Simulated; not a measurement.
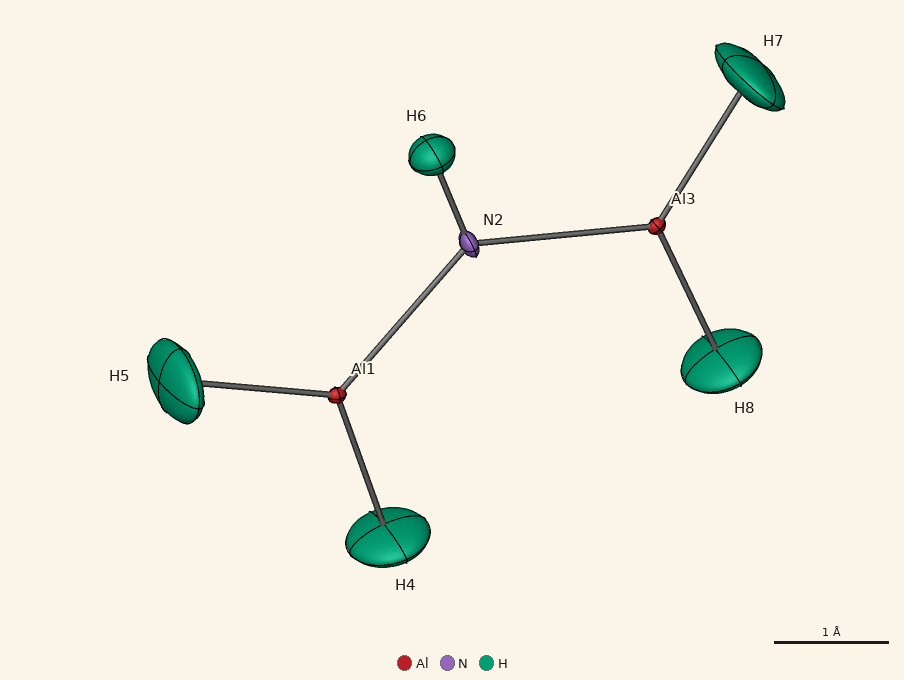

Displacement ellipsoids at the 50 % level, from the internal vibrations of the free molecule (harmonic, no overall translation or rotation; no half-axis is drawn under 0.075 Å). Vibrations computed with RKS PBE0-D4/def2-TZVP. Temperature: 298 K.

Which atom has the largest mean-square displacement?

Answer. H5, H7, with U_eq = 0.0616 Å².

Does H7 move more along its bond or across it?

Answer. Across it: the root-mean-square amplitude is 0.105 Å along the bond and up to 0.364 Å across, since bending and torsion are softer than stretching.

Give the displacement parameters, one line for each set of equivalent atoms.

| atom | U_eq (Å²) | rms amplitudes (Å) |
| --- | --- | --- |
| Al1, Al3 | 0.0012 | 0.017, 0.022, 0.054 |
| N2 | 0.0055 | 0.032, 0.084, 0.092 |
| H4, H8 | 0.0507 | 0.093, 0.240, 0.293 |
| H5, H7 | 0.0615 | 0.102, 0.204, 0.364 |
| H6 | 0.0179 | 0.105, 0.136, 0.155 |

The PBE0-D4/def2-TZVP vibrational analysis behind this (8 atoms in its input) took 60 s of wall time on 2 threads of Intel Xeon at 2.8 GHz. The host was shared, so the time is rough. The program was a development build.
